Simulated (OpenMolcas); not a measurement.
# Pd³⁺ in CaF2: CASSCF and CASPT2 levels and susceptibility

Aim: the ligand-field states of Pd³⁺ in this surrounding, its lowest levels with spin-orbit coupling and its magnetic susceptibility.

The numbers are computed with OpenMolcas 26.06 (state-averaged CASSCF and CASPT2, spin-orbit coupling by RASSI with atomic mean-field integrals), except any that are marked as measured or tabulated.

## Step 1: What is computed

| Quantity | Value |
| --- | --- |
| Species | Pd³⁺ (palladium, Z = 46, 43 electrons) |
| Basis | ANO-RCC-VTZP [7s6p4d2f1g], 180 functions with the ligands |
| Scalar Hamiltonian | DKH2, point nucleus |
| Inactive shells | 1s 2s 2p 3s 3p 3d 4s 4p of the metal, and all ligand shells |
| Active space | 7 electrons in 5 orbitals (4d) |
| Some configurations of this space | 4d⁷ |
| Orbitals | optimised for each spin and parity, averaged over all roots |

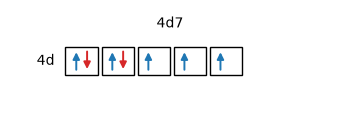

The shells outside the core, filled by Hund's rule for the drawing.

Pd³⁺ is taken with its 8 nearest fluoride ions at 2.366 Å, on the cation site of CaF2 (a = 5.46294 Å). The rest of the host is ab initio model potentials to 7.6 Å and point charges beyond; the distance is set by hand, nothing relaxes, and no local charge compensation is placed. Ligand basis ANO-RCC-VDZP.

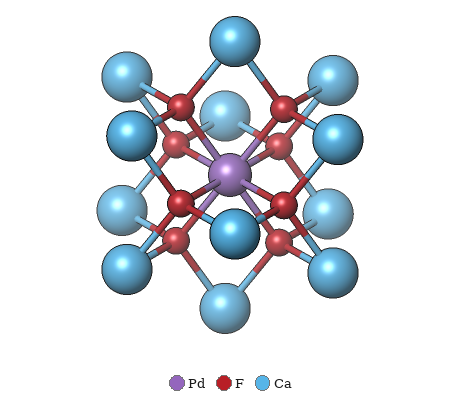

The cluster and the nearest host cations, which are model potentials (palladium purple, fluorine red, calcium blue); what lies farther out is not drawn.

```xyz
21

Pd    0.0000    0.0000    0.0000
F     1.3660    1.3660    1.3660
F     1.3660    1.3660   -1.3660
F     1.3660   -1.3660    1.3660
F     1.3660   -1.3660   -1.3660
F    -1.3660    1.3660    1.3660
F    -1.3660    1.3660   -1.3660
F    -1.3660   -1.3660    1.3660
F    -1.3660   -1.3660   -1.3660
Ca    0.0000    2.7315   -2.7315
Ca    0.0000   -2.7315    2.7315
Ca    0.0000    2.7315    2.7315
Ca    0.0000   -2.7315   -2.7315
Ca    2.7315   -2.7315    0.0000
Ca   -2.7315    2.7315    0.0000
Ca    2.7315    0.0000   -2.7315
Ca   -2.7315    0.0000    2.7315
Ca    2.7315    0.0000    2.7315
Ca   -2.7315    0.0000   -2.7315
Ca    2.7315    2.7315    0.0000
Ca   -2.7315   -2.7315    0.0000
```

The work runs as a chain of OpenMolcas steps in one folder; each step below is one input file. Labels, J, g values, rates, χT and fits are worked out afterwards by a script from the matrices that RASSI stores.

## Step 2: GATEWAY and SEWARD: basis and integrals

Input file a.inp:

```
&GATEWAY
Basis set
Pd.ANO-RCC-VTZP.
Pd1 0.0 0.0 0.0 Angstrom
End of basis
Basis set
F.ANO-RCC-VDZP.
L1 1.366011 1.366011 1.366011 Angstrom
L2 1.366011 1.366011 -1.366011 Angstrom
L3 1.366011 -1.366011 1.366011 Angstrom
L4 1.366011 -1.366011 -1.366011 Angstrom
End of basis
Basis set
Ca.EMB-AIMP.Pascual.0s.0s.ECP.CaF2.
PseudoCharge
* 21 symmetry-unique lattice sites within 7.6 angstrom
End of basis
Basis set
F.EMB-AIMP.Pascual.0s.0s.ECP.CaF2.
PseudoCharge
* 40 symmetry-unique lattice sites within 7.6 angstrom
End of basis
Symmetry
XYZ
AngMom=0.0 0.0 0.0
AMFI
RICD
XField
1348 Angstrom 0
* Evjen-weighted lattice charges
&SEWARD
```

The run is started by

```console
OMP_NUM_THREADS=1 MOLCAS_MEM=2457 MOLCAS_PROJECT=a pymolcas a.inp > a.log
```

Log:

```text
Basis set label: PD.ANO-RCC...7S6P4D2F1G.

      Electronic valence basis set:
      ------------------
      Associated Effective Charge  46.000000 au
      Associated Actual Charge     46.000000 au
      Nuclear Model: Point charge

      Shell  nPrim  nBasis  Cartesian Spherical Contaminant
         s      21       7        X
         p      18       6        X
         d      13       4                 X
         f       6       2                 X
         g       4       1                 X
                  Relativistic Douglas-Kroll-Hess integrals:
                    - DKH order of Hamiltonian: 2
                    - DKH order of Properties : 0
                  Atomic mean-field integrals
```

## Step 3: Reference wave functions, quartets, 10 roots

Input file a.inp:

```
&RASSCF
FileOrb=start.orb
Symmetry=1
Spin=4
nActEl=7 0 0
Inactive=29 29
Ras2=5 0
CIRoot=10 10 1
SDav=10
CIMx=300
Iter=150 100
PrWF=0.3
OrbListing=Nothing
MaxOrb=0
LevShft=1.0
>>> COPY $Project.JobIph JOB001
```

The run is started by

```console
OMP_NUM_THREADS=1 MOLCAS_MEM=2457 MOLCAS_PROJECT=a pymolcas a.inp > a.log
```

start.orb holds start orbitals that the driver prepared beforehand, or those of the step before.

Log, shortened:

```text
[...]
      Number of active orbitals                  5
[...]
      Spin quantum number                      1.5
[...]
      Active orbitals                            5   0
[...]
      Number of CSFs                            10
      Number of root(s) required                10
[...]
      Convergence after 19 iterations
[...]
      Natural orbitals and occupation numbers for root  1
      sym 1:   1.000000   1.000000   2.000000   1.000000   2.000000
      Natural orbitals and occupation numbers for root  2
      sym 1:   1.000000   1.591430   1.591430   1.408570   1.408570
      Natural orbitals and occupation numbers for root  3
      sym 1:   1.000000   1.730240   1.730240   1.269760   1.269760
::    RASSCF root number  1 Total energy:  -5839.96563581
::    RASSCF root number  2 Total energy:  -5839.93199176
::    RASSCF root number  3 Total energy:  -5839.93199176
[...]
::    RASSCF root number  7 Total energy:  -5839.90870810
::    RASSCF root number  8 Total energy:  -5839.86219358
::    RASSCF root number  9 Total energy:  -5839.86219358
::    RASSCF root number 10 Total energy:  -5839.86219358
```

## Step 4: CASSCF: doublets, 40 roots

Input file a.inp:

```
&RASSCF
FileOrb=start.orb
Symmetry=1
Spin=2
nActEl=7 0 0
Inactive=29 29
Ras2=5 0
CIRoot=40 40 1
SDav=40
CIMx=300
Iter=150 100
PrWF=0.3
OrbListing=Nothing
MaxOrb=0
LevShft=1.0
>>> COPY $Project.JobIph JOB002
```

Log, shortened:

```text
[...]
      Number of active orbitals                  5
[...]
      Spin quantum number                      0.5
[...]
      Active orbitals                            5   0
[...]
      Number of CSFs                            40
      Number of root(s) required                40
[...]
      Convergence after 14 iterations
[...]
      Natural orbitals and occupation numbers for root  1
      sym 1:   1.000602   1.046933   1.960259   1.027273   1.964933
      Natural orbitals and occupation numbers for root  2
      sym 1:   1.056906   1.011948   1.972917   1.015876   1.942353
      Natural orbitals and occupation numbers for root  3
      sym 1:   1.961439   1.023444   1.004081   1.045363   1.965673
::    RASSCF root number  1 Total energy:  -5839.89200485
::    RASSCF root number  2 Total energy:  -5839.89200485
::    RASSCF root number  3 Total energy:  -5839.89200485
[...]
::    RASSCF root number 27 Total energy:  -5839.79880775
::    RASSCF root number 28 Total energy:  -5839.79022148
::    RASSCF root number 29 Total energy:  -5839.79022148
::    RASSCF root number 30 Total energy:  -5839.78989318
```

## Step 5: RASSI: spin-orbit coupling between the states

Input file a.inp:

```
&RASSI
NrOfJobIphs=2 10 40
1 2 3 4 5 6 7 8 9 10
1 2 3 4 5 6 7 8 9 10 11 12 13 14 15 16 17 18 19 20 21 22 23 24 25 26 27
28 29 30 31 32 33 34 35 36 37 38 39 40
IphNames
JOB001
JOB002
EJob
SpinOrbit
DIPRint=1.0
SOCoupling=1000.0
Subsets=2
Property=9
'ANGMOM' 1 'ANGMOM' 2 'ANGMOM' 3 'MLTPL  1' 1 'MLTPL  1' 2 'MLTPL  1' 3
'AMFI' 1 'AMFI' 2 'AMFI' 3
SOProperty=3
'ANGMOM' 1 'ANGMOM' 2 'ANGMOM' 3
```

Log, shortened:

```text
SPIN-FREE ENERGIES:
  (Shifted by EMIN (a.u.) =      -5839.9656358061)
 SF State       Relative EMIN(au)   Rel lowest level(eV)    D:o, cm**(-1)
     1             0.0000000000        0.0000000000              0.0000
     2             0.0336440474        0.9155011683           7384.0149
     3             0.0336440474        0.9155011683           7384.0149
     4             0.0336440474        0.9155011683           7384.0149
     5             0.0569277079        1.5490818464          12494.1877
     6             0.0569277079        1.5490818464          12494.1877
     7             0.0569277079        1.5490818464          12494.1877
    11             0.0736309559        2.0036003815          16160.1269
    12             0.0736309559        2.0036003815          16160.1269
    13             0.0736309559        2.0036003815          16160.1269
[...]
Eigenvalues of complex Hamiltonian:
   -----------------------------------
  (Shifted by EMIN (a.u.) =      -5839.9656358061)
 SO State       Relative EMIN(au)   Rel lowest level(eV)    D:o, cm**(-1)
     1            -0.0032223215        0.0000000000              0.0000
     2            -0.0032223215        0.0000000001              0.0000
     3            -0.0032223215        0.0000000000              0.0000
     4            -0.0032223215        0.0000000001              0.0000
     5             0.0269216245        0.8202585571           6615.8314
     6             0.0269216245        0.8202585573           6615.8314
     7             0.0269216245        0.8202585573           6615.8314
     8             0.0269216245        0.8202585571           6615.8314
     9             0.0299150772        0.9017145548           7272.8184
    10             0.0299150772        0.9017145548           7272.8184
    11             0.0338308829        1.0082690561           8132.2384
[...]
```

These steps: 47 s of run time, 1 thread of Arm Neoverse V2, shared host.

Spin-free states, with their symmetry labels:

| state | degeneracy | E (cm-1) |
| --- | --- | --- |
| 4A2 | 1 | 0 |
| 4T2 | 3 | 7384 |
| 4T1 | 3 | 12494 |
| 2T1 | 3 | 16160 |
| 2E | 2 | 16512 |
| 2A1 | 1 | 20246 |
| 2T2 | 3 | 21208 |
| 4T1 | 3 | 22703 |
| 2T2 | 3 | 23808 |
| 2T1 | 3 | 24521 |
| 2E | 2 | 25218 |
| 2T1 | 3 | 28579 |
| 2T1 | 3 | 31756 |
| 2T2 | 3 | 33240 |
| 2A2 | 1 | 36615 |
| 2E | 2 | 38499 |
| 2T2 | 3 | 38571 |
| 2T1 | 3 | 41984 |
| 2E | 2 | 57038 |
| 2T2 | 3 | 60335 |

With spin-orbit coupling:

```csv
E (cm-1),Degeneracy,Label,2S+1,g
0.0,4,Γ8,4,
6616,4,Γ8,4,
7273,2,Γ6,4,0.92 0.92 0.92
8132,4,Γ8,4,
8475,2,Γ7,4,3.46 3.46 3.46
11188,2,Γ6,4,2.64 2.64 2.64
12513,4,Γ8,4,
13731,2,Γ7,4,1.67 1.67 1.67
14245,4,Γ8,4,
16159,2,Γ6,2,1.75 1.75 1.75
16466,4,Γ8,2,
17478,4,Γ8,2,
21468,2,Γ6,2,0.84 0.84 0.84
21471,4,Γ8,2,
21667,2,Γ7,2,1.59 1.59 1.59
22450,4,Γ8,4,
22674,4,Γ8,4,
22883,2,Γ7,4,2.10 2.10 2.10
23823,2,Γ6,4,1.85 1.85 1.85
24467,4,Γ8,2,
24613,2,Γ7,2,0.52 0.52 0.52
25681,4,Γ8,2,
26640,2,Γ6,2,0.04 0.04 0.04
26707,4,Γ8,2,
```

Principal g values are given for doublets only; a zero marks a field direction without first-order Zeeman splitting.

Powder χT (cm³ K/mol): 2.70 at 2 K, 2.70 at 5 K, 2.70 at 10 K, 2.70 at 20 K, 2.71 at 50 K, 2.72 at 100 K, 2.73 at 150 K, 2.74 at 200 K, 2.75 at 250 K, 2.76 at 300 K.

The orbitals of the open shell are 87 to 97 % metal; the Mulliken charge of the metal is +1.84 e.

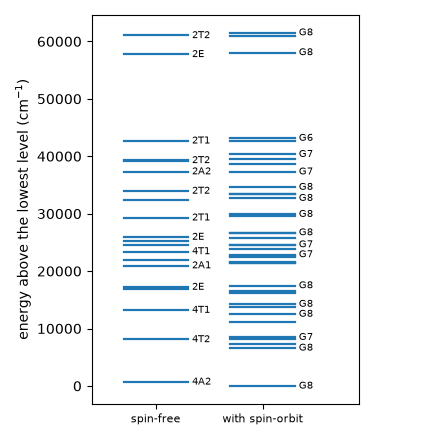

The states in the field without (left) and with (right) spin-orbit coupling.

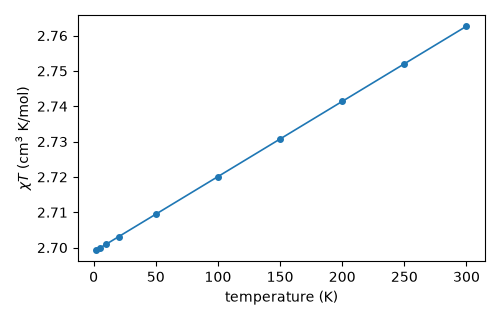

χT against temperature.

(Part 1 of 2 ends here.)
